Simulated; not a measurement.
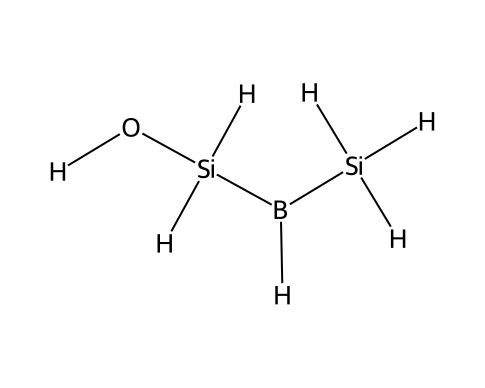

Skeletal drawing of a molecule.

Question: Transcribe the drawing into SMILES.

Answer: O[SiH2]B[SiH3]

Question: Give the formula, hydrogens included.

Answer: BH7OSi2.

Question: An optimisation with PBE0-D4/def2-TZVP gave a structure of which point group?

Answer: C1. Other conformers may differ.

The parts below concern this one geometry. Atoms keep their numbers from picture to picture. Computed geometry: PBE0-D4/def2-TZVP optimisation.

Shape

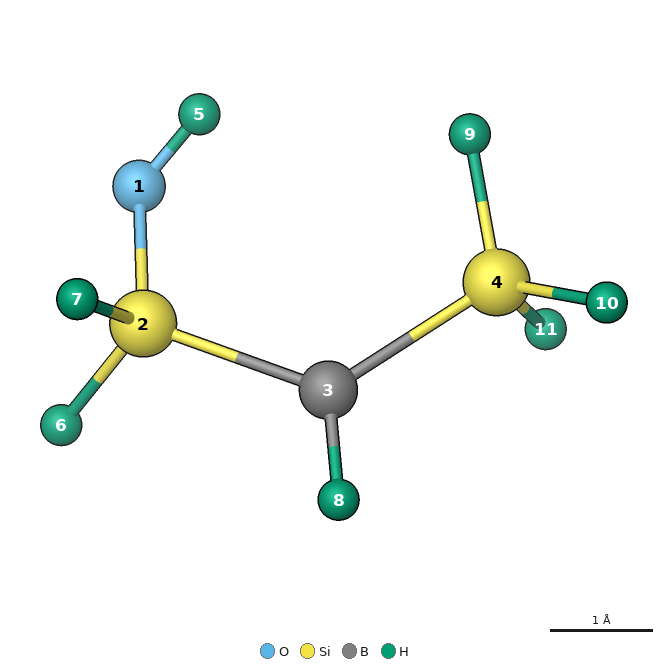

Atoms carry their numbers in the input.

List the bonds and their lengths.

```
   bond  length (Å)   order
 O1–Si2       1.654  single
  O1–H5       0.958  single
 Si2–B3       2.001  single
 Si2–H6       1.486  single
 Si2–H7       1.500  single
 B3–Si4       2.005  single
  B3–H8       1.198  single
 Si4–H9       1.492  single
Si4–H10       1.488  single
Si4–H11       1.495  single
```

Vibrations

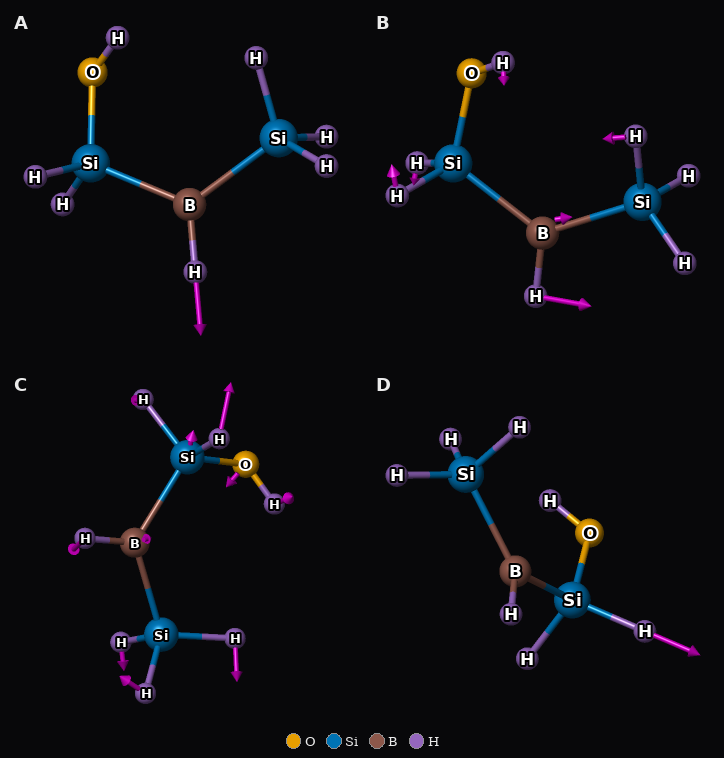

4 normal modes of one molecule or complex, as arrows. Harmonic vibrations computed with RKS PBE0-D4/def2-TZVP at a stationary point of the same level.

Question: Match the panels to the wavenumbers 258 cm⁻¹, 705 cm⁻¹, 2225 cm⁻¹, 2615 cm⁻¹.

Answer: A: 2615 cm⁻¹, B–H stretching
B: 705 cm⁻¹
C: 258 cm⁻¹, angle bending
D: 2225 cm⁻¹, Si–H stretching

Charges

The questions are on Mulliken charges. Level of theory: RKS r2SCAN-D4/def2-TZVPP.

Question: Which atom carries the highest charge (most positive or least negative)?

Answer: Si2 (0.44 e).

Question: And the lowest?

Answer: O1 (−0.42 e).

List the Mulliken charges.

| atom | value (e) |
| --- | --- |
| O1 | −0.42 |
| Si2 | 0.44 |
| B3 | −0.01 |
| Si4 | 0.18 |
| H5 | 0.20 |
| H6 | −0.08 |
| H7 | −0.11 |
| H8 | 0.03 |
| H9 | −0.09 |
| H10 | −0.07 |
| H11 | −0.06 |

Electronic properties

Properties computed with RKS r2SCAN0-D4/def2-TZVPP.

Question: Estimate the LUMO energy (Kohn–Sham orbital).

Answer: −2.76 eV.

Question: Give the dispersion correction at this level.

Answer: −6.3 kJ/mol.

Question: Give the HOMO energy (Kohn–Sham orbital) at this level.

Answer: −7.92 eV.

Mulliken values depend strongly on the basis set and can even reverse the polarity of a bond.

Wall time of the runs with 11 atoms in the input: r2SCAN0-D4/def2-TZVPP single point, 18 s; r2SCAN-D4/def2-TZVPP single point, 20 s; PBE0-D4/def2-TZVP relaxation, 3 min; PBE0-D4/def2-TZVP vibrational analysis, 9.9 min. They ran on 2 threads of AMD EPYC. Launch command: `dft run in.yaml --threads 2 --pin off --events-out ev --progress --plain --max-ram 4352MiB`. This isn't a like-for-like benchmark. The hosts were shared, and the program was a development build.
